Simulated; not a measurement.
C₃H₉NS: several calculations on one system

## 1. Relaxation

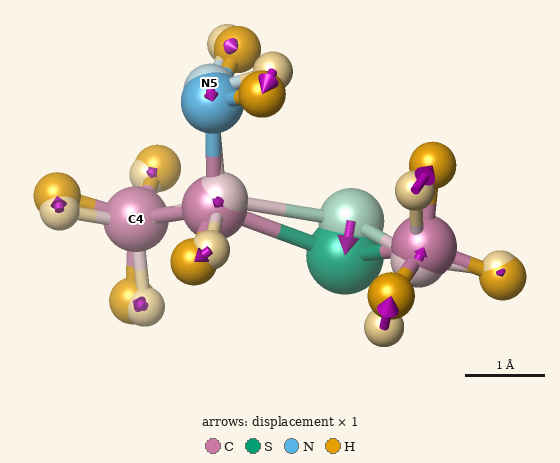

This is a relaxation of C3H9NS. The starting structure is drawn faded, the final one solid; purple arrows show the displacements, at their true length. The two geometries are superimposed by the best rigid fit.

A ball-and-stick model, seen at a tilt.

The run was meant to prepare an end point of a later path (inversion) calculation, from a guessed geometry; whether the relaxed structure still is that end point isn't judged here.

Level of theory: RKS PBE/def2-mTZVP. (no spin polarisation; force threshold 0.015 eV/Å; at most 40 steps)

Question: What did the optimiser do to the structure, and how much energy did it gain?

Answer: The atom that moves furthest after the best rigid fit is an H atom (0.56 Å). By element the largest moves are H 0.56 Å, S 0.45 Å, C 0.18 Å, N 0.17 Å. Some distances before and after: C–C 1.616 → 1.523 Å, C–H 1.171 → 1.100 Å, C–S 1.829 → 1.892 Å, C–H 1.039 → 1.101 Å. Among the angles between lasting bonds that change: S–C–N 108.9° → 116.4°, C–C–H 106.1° → 111.2°, H–N–H 102.3° → 107.2°. Among other motions, groups turn about C–S by about 30°. The energy falls by 0.606 eV in 8 accepted moves (9 points after the start). Largest force component: 3.7 eV/Å at the start, 0.0056 eV/Å at the end. The line search rejected the trial step at point 3 of the run, counted from 0. The run took 31 s on 2 threads of Arm Neoverse V1, with other jobs on the host, peak memory 0.17 GiB.

## 2. Relaxation

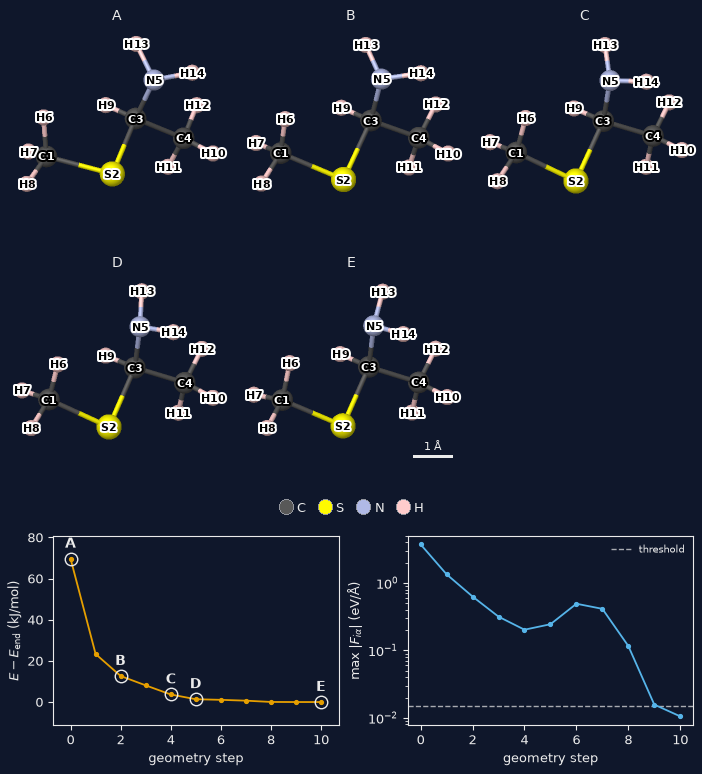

Frames of a relaxation of C$_{3}$H$_{9}$NS, marked on the history of the run. The picture is a ball-and-stick view, seen at a tilt.

The run was meant to prepare an end point of a later path (inversion) calculation, from a guessed geometry; whether the relaxed structure still is that end point isn't judged here.

The calculation used an electronic-structure code, RKS PBE/def2-mTZVP.

The input:
```yaml
crystal:
  periodic: [false, false, false]
  atoms:
    - { symbol: C, position_ang: [-1.4034, -0.6769, 1.5989] }
    - { symbol: S, position_ang: [0.2706, -0.1819, 1.2869] }
    - { symbol: C, position_ang: [0.1817, 0.0225, -0.5289] }
    - { symbol: C, position_ang: [1.6543, -0.2902, -1.1152] }
    - { symbol: "N", position_ang: [-0.1397, 1.3908, -0.827] }
    - { symbol: H, position_ang: [-2.123, 0.1826, 1.2598] }
    - { symbol: H, position_ang: [-1.6724, -1.5569, 1.0673] }
    - { symbol: H, position_ang: [-1.5607, -0.7739, 2.652] }
    - { symbol: H, position_ang: [-0.5237, -0.6423, -0.9028] }
    - { symbol: H, position_ang: [2.3726, 0.352, -0.6959] }
    - { symbol: H, position_ang: [1.8542, -1.3397, -0.8884] }
    - { symbol: H, position_ang: [1.5819, -0.1683, -2.1838] }
    - { symbol: H, position_ang: [-0.96961, 1.40682, -1.501] }
    - { symbol: H, position_ang: [0.61142, 1.80097, -1.3955] }
basis:
  gaussian: { orbitals: def2-mTZVP }
hamiltonian:
  xc: pbe
relax:
  f_tol: 0.015
  max_steps: 40
```

Run as
```bash
dft run input.yaml --threads 2 --pin off --max-ram 3072MiB --backend cpu --events-out ev --progress --plain --runs-dir out
```

Describe the path.

H14 moves most after the best rigid fit: 0.99 Å. By element the largest moves are H 0.99 Å, N 0.39 Å, S 0.39 Å, C 0.21 Å. Some distances before and after: C3–C4 1.616 → 1.529 Å, C1–H6 1.171 → 1.097 Å, C3–H9 1.039 → 1.102 Å, C1–S2 1.773 → 1.828 Å. Bond angles that change, for instance: C4–C3–N5 108.2° → 115.8°, C3–C4–H11 106.1° → 111.8°, N5–C3–H9 112.5° → 107.1°. Among other motions, groups turn about C3–N5 by about 50°, S2–C3 by about 30°. The energy falls by 69.7 kJ/mol in 10 geometry steps. The largest force component goes from 3.7 to 0.011 eV/Å. From step 0 to 2: S and H atoms move most (0.33 Å), energy −57.0 kJ/mol. From step 2 to 4: H14 moves most (0.39 Å), energy −8.98 kJ/mol. From step 4 to 5: H14 moves most (0.20 Å), energy −2.30 kJ/mol. From step 5 to 10: H13 moves most (0.18 Å), energy −1.37 kJ/mol.

## 3. Path

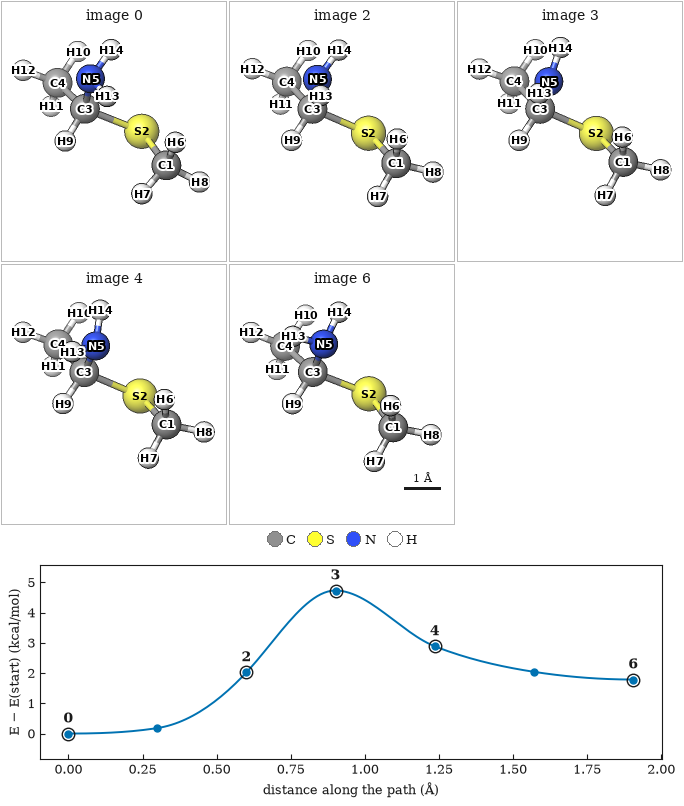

NEB run on C₃H₉NS. Images are numbered from 0 (start) to 6 (end). A ball-and-stick model, seen from a free direction.

All numbers below come from RKS PBE/def2-mTZVP.

Input file:
```yaml
crystal:
  periodic: [false, false, false]
  atoms:
    - { symbol: C, position_ang: [-1.444208, -0.516184, 1.655053] }
    - { symbol: S, position_ang: [0.331636, -0.62307, 1.239576] }
    - { symbol: C, position_ang: [0.264661, -0.081557, -0.572227] }
    - { symbol: C, position_ang: [1.680151, -0.233937, -1.112176] }
    - { symbol: "N", position_ang: [-0.237662, 1.248318, -0.8275] }
    - { symbol: H, position_ang: [-1.82316, 0.514728, 1.596441] }
    - { symbol: H, position_ang: [-2.048826, -1.170835, 1.010525] }
    - { symbol: H, position_ang: [-1.55357, -0.856851, 2.692584] }
    - { symbol: H, position_ang: [-0.406936, -0.797936, -1.07074] }
    - { symbol: H, position_ang: [2.374873, 0.441319, -0.588904] }
    - { symbol: H, position_ang: [2.045345, -1.261655, -0.984505] }
    - { symbol: H, position_ang: [1.695527, 0.021367, -2.180909] }
    - { symbol: H, position_ang: [-1.207885, 1.347109, -0.516641] }
    - { symbol: H, position_ang: [0.317054, 1.939984, -0.311875] }
basis:
  gaussian: { orbitals: def2-mTZVP }
hamiltonian:
  xc: pbe
neb:
  order_check: false
  images: 5
  f_tol: 0.05
  max_iterations: 60
  initial_path: idpp
  final_atoms:
    - { symbol: C, position_ang: [-1.44196888, -0.61243601, 1.72847165] }
    - { symbol: S, position_ang: [0.32037272, -0.70704776, 1.25241067] }
    - { symbol: C, position_ang: [0.200293, -0.07956505, -0.48847759] }
    - { symbol: C, position_ang: [1.59607406, -0.19708235, -1.10266943] }
    - { symbol: "N", position_ang: [-0.3851269, 1.25849511, -0.49331977] }
    - { symbol: H, position_ang: [-1.84433042, 0.36151204, 1.42356355] }
    - { symbol: H, position_ang: [-2.02696461, -1.42204297, 1.27072681] }
    - { symbol: H, position_ang: [-1.49277722, -0.70756094, 2.82039658] }
    - { symbol: H, position_ang: [-0.4966438, -0.7412621, -1.02877592] }
    - { symbol: H, position_ang: [2.31936407, 0.41992763, -0.54707043] }
    - { symbol: H, position_ang: [1.95809537, -1.23591028, -1.09826856] }
    - { symbol: H, position_ang: [1.57843199, 0.15647334, -2.14524129] }
    - { symbol: H, position_ang: [-0.58590786, 1.54842539, -1.45712372] }
    - { symbol: H, position_ang: [0.28808848, 1.92887396, -0.10592054] }
```

Run as
```bash
dft run input.yaml --threads 2 --pin off --max-ram 3072MiB --backend cpu --events-out ev --progress --plain --runs-dir out
```

### Describe the mechanism and the energy profile.

The energy climbs by 4.73 kcal/mol to image 3 and then falls by 2.94 kcal/mol, so the end point sits at +1.79 kcal/mol. The motion is an umbrella inversion at N5. No bond forms or breaks between the ends. Bond angles that change up to the highest image, for instance: H13–N5–H14 107.2° → 117.8°, C3–N5–H14 110.1° → 120.2°. The band converged in 7 iterations, with a climbing image at the top. At the top, the vibrational analysis gives one imaginary mode (581i cm⁻¹), as a transition state must have.
